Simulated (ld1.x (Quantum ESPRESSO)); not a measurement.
# A TM potential for Yb, from input to tests

Task: generate the file, and judge it by its errors in other configurations, its logarithmic derivatives, its ghosts and its cutoff.

Program: ld1.x (Quantum ESPRESSO) 7.5. Reference atom: LDA (PW92), scalar-relativistic, spherical and spin-unpolarised. All values are calculated.

## (1) The atom and the settings

Typed settings, in words:

```json
{
  "element": "ytterbium (Yb, Z = 70)",
  "type": "norm-conserving Troullier–Martins (Kleinman–Bylander form)",
  "frozen core": "[Xe]",
  "valence charge": "16",
  "reference configuration": "4f14 5d0 6s0.5 6p0 (charge +1.5)",
  "partial waves": "6s (bound): rc 3.05 bohr; 5d (bound, empty): rc 2.85 bohr; 4f (bound): rc 1.30 bohr; 6p (bound, empty): rc 2.90 bohr",
  "local potential": "the p channel",
  "core correction": "not asked for"
}
```

An earlier all-electron run gives the scale for the radii.

All-electron outer shells of the reference configuration (LDA (PW92), scalar-relativistic, ld1.x):

```json
{"shell": "5s", "level (eV)": "-65.89", "outermost node (bohr)": "0.58", "outermost maximum (bohr)": "1.07"}
{"shell": "5p", "level (eV)": "-38.33", "outermost node (bohr)": "0.62", "outermost maximum (bohr)": "1.24"}
{"shell": "4f", "level (eV)": "-13.90", "outermost node (bohr)": "–", "outermost maximum (bohr)": "0.49"}
{"shell": "6s", "level (eV)": "-12.48", "outermost node (bohr)": "1.45", "outermost maximum (bohr)": "2.93"}
{"shell": "5d", "level (eV)": "-10.10", "outermost node (bohr)": "0.70", "outermost maximum (bohr)": "1.92"}
{"shell": "6p", "level (eV)": "-8.12", "outermost node (bohr)": "1.77", "outermost maximum (bohr)": "3.82"}
```

## (2) Generation

Yb.in

```
 &input
   title='Yb', zed=70., rel=1, dft='PW', iswitch=3,
   config='[Xe] 4f14 5d0 6s0.5 6p0',
   nld=4, rlderiv=3.30, eminld=-3.0, emaxld=5.0, deld=0.02
 /
 &inputp
   pseudotype=2, tm=.true., lloc=1,
   nlcc=.false.,
   file_pseudopw='Yb.UPF', file_wfcaegen='ae.wfc', file_wfcncgen='nc.wfc', file_beta='beta', file_chi='chi'
 /
4
6S  1  0   0.50   0.00  3.05  3.05  0.0
5D  3  2   0.00   0.00  2.85  2.85  0.0
4F  4  3  14.00   0.00  1.30  1.30  0.0
6P  2  1   0.00   0.00  2.90  2.90  0.0
 &test
   configts(1)='4f14 5d0 6s0.5 6p0'
 /
```

Run with:

```
$ ld1.x < Yb.in > Yb.out
```

What the program wrote to Yb.out (without the banner and most projector matrices):

```text
     Program LD1 v.7.5
     --------------------------- All-electron run ----------------------------

     Yb
     scalar relativistic calculation

     atomic number is 70.00
     dft =PW   lsd =0 sic =0 latt =0  beta=0.20 tr2=1.0E-14
     Exchange-correlation= PW
                           (   1   4   0   0   0   0   0)
     mesh =1269 r(mesh) =  99.63413 a.u. xmin = -7.00 dx = 0.01250
     1 Ry =  13.60569312 eV, c = 137.03599908

     n l     nl                  e(Ry)          e(Ha)          e(eV)
     1 0     1S 1( 2.00)     -4498.3105     -2249.1552    -61202.6322
     2 0     2S 1( 2.00)      -762.8574      -381.4287    -10379.2040
     2 1     2P 1( 6.00)      -672.6749      -336.3375     -9152.2085
     3 0     3S 1( 2.00)      -172.5073       -86.2537     -2347.0817
     3 1     3P 1( 6.00)      -145.3268       -72.6634     -1977.2718
     4 0     4S 1( 2.00)       -34.5191       -17.2596      -469.6567
     4 1     4P 1( 6.00)       -25.5938       -12.7969      -348.2220
     3 2     3D 1(10.00)      -112.1799       -56.0900     -1526.2858
     5 0     5S 1( 2.00)        -4.8426        -2.4213       -65.8868
     5 1     5P 1( 6.00)        -2.8170        -1.4085       -38.3275
     4 2     4D 1(10.00)       -13.8480        -6.9240      -188.4112
     4 3     4F 1(14.00)        -1.0214        -0.5107       -13.8969
     5 2     5D 1( 0.00)        -0.7423        -0.3711       -10.0989
     6 0     6S 1( 0.50)        -0.9171        -0.4585       -12.4771
     6 1     6P 1( 0.00)        -0.5969        -0.2984        -8.1212

     final scf error:  1.8E-15 reached in  34 iterations

     Etot =  -28101.446791 Ry,  -14050.723396 Ha, -382339.661353 eV

     Ekin =   30620.716589 Ry,   15310.358295 Ha,  416616.073120 eV
     Encl =  -69142.000403 Ry,  -34571.000201 Ha, -940724.839387 eV
     Eh   =   10987.652074 Ry,    5493.826037 Ha,  149494.622259 eV
     Exc  =    -567.815052 Ry,    -283.907526 Ha,   -7725.517344 eV

     normalization and overlap integrals

     s(1S/1S) =  1.000000  <r> =   0.0197  <r2> =    0.0005  r(max) =   0.0125
     s(2S/2S) =  1.000000  <r> =   0.0834  <r2> =    0.0082  r(max) =   0.0708
     s(2P/2P) =  1.000000  <r> =   0.0742  <r2> =    0.0067  r(max) =   0.0572
     s(3S/3S) =  1.000000  <r> =   0.2169  <r2> =    0.0538  r(max) =   0.1997
     s(3P/3P) =  1.000000  <r> =   0.2164  <r2> =    0.0543  r(max) =   0.1972
     s(4S/4S) =  1.000000  <r> =   0.4882  <r2> =    0.2692  r(max) =   0.4557
     s(4P/4P) =  1.000000  <r> =   0.5186  <r2> =    0.3062  r(max) =   0.4790
     s(3D/3D) =  1.000000  <r> =   0.1962  <r2> =    0.0451  r(max) =   0.1595
     s(5S/5S) =  1.000000  <r> =   1.2071  <r2> =    1.6437  r(max) =   1.0661
     s(5P/5P) =  1.000000  <r> =   1.4450  <r2> =    2.3831  r(max) =   1.2386
     s(4D/4D) =  1.000000  <r> =   0.5604  <r2> =    0.3650  r(max) =   0.4912
     s(4F/4F) =  1.000000  <r> =   0.7829  <r2> =    0.8470  r(max) =   0.4851
     s(5D/5D) =  1.000000  <r> =   2.5683  <r2> =    7.9014  r(max) =   1.9184
     s(6S/6S) =  1.000000  <r> =   3.3501  <r2> =   12.6029  r(max) =   2.9344
     s(6P/6P) =  1.000000  <r> =   4.2839  <r2> =   20.6210  r(max) =   3.8152

     ------------------------ End of All-electron run ------------------------

     --------------------- Generating NC pseudopotential ---------------------

      Generating local pot.: lloc=1, matching radius rcloc =   2.9000

      Wfc   6S  rcut= 3.085  Using Troullier-Martins method

      Wfc   5D  rcut= 2.862  Using Troullier-Martins method

      Wfc   4F  rcut= 1.286  Using Troullier-Martins method

     ------------------- End of pseudopotential generation -------------------

     [... the all-electron block is printed once more ...]


     Computing logarithmic derivative in   3.30446
     Computing logarithmic derivative in   3.30446
     Computing the partial wave expansion
     R is outside the sphere for l=    0 j= 0.00
       no projector for channel:   1
     R is outside the sphere for l=    2 j= 0.00
     R is outside the sphere for l=    3 j= 0.00

     ---------------------- Testing the pseudopotential ----------------------

     Yb
     scalar relativistic calculation

     atomic number is 70.00   valence charge is 16.00
     dft =PW   lsd =0 sic =0 latt =0  beta=0.20 tr2=1.0E-14
     mesh =1269 r(mesh) =  99.63413 xmin = -7.00 dx = 0.01250

     n l     nl             e AE (Ry)        e PS (Ry)    De AE-PS (Ry)
     4 3     4F   1(14.00)       -1.02140       -1.02140       -0.00000
     3 2     5D   1( 0.00)       -0.74226       -0.74226        0.00000
     1 0     6S   1( 0.50)       -0.91705       -0.91705        0.00000
     2 1     6P   1( 0.00)       -0.59690       -0.59690       -0.00000

     eps = 5.8E-15  iter =  8

     Etot =  -28101.446791 Ry,  -14050.723396 Ha, -382339.661353 eV
     Etotps =  -229.565951 Ry,    -114.782975 Ha,   -3123.403879 eV

     Ekin =     483.374112 Ry,     241.687056 Ha,    6576.639833 eV
     Encl =    -474.586631 Ry,    -237.293316 Ha,   -6457.080065 eV
     Ehrt =     223.984812 Ry,     111.992406 Ha,    3047.468620 eV
     Ecxc =     -28.946847 Ry,     -14.473423 Ha,    -393.841911 eV
     Epseu=    -433.391398 Ry,    -216.695699 Ha,   -5896.590357 eV

     ---------------------- End of pseudopotential test ----------------------
```

Wall time 2.7 s (1 thread of Neoverse-V2, shared host). This counts the later configuration tests of the new file too.

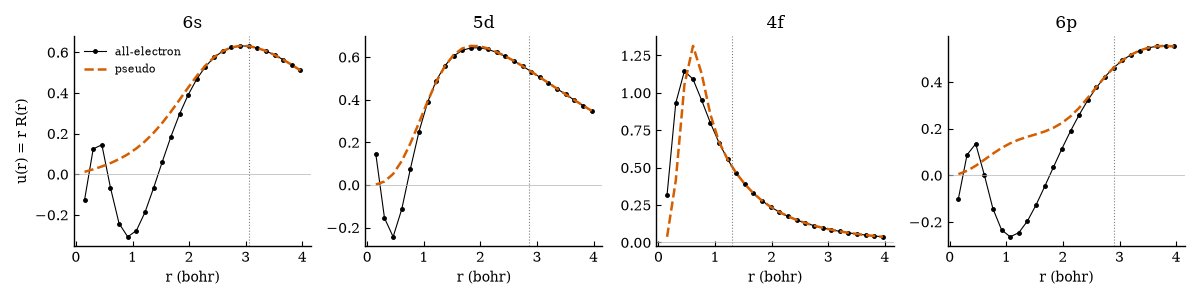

All-electron and pseudo partial waves (6s, 5d, 4f, 6p), with the matching radii dotted. The curves join 26 sampled radii, too few to resolve the innermost nodes.

[end of part 1 of 2]
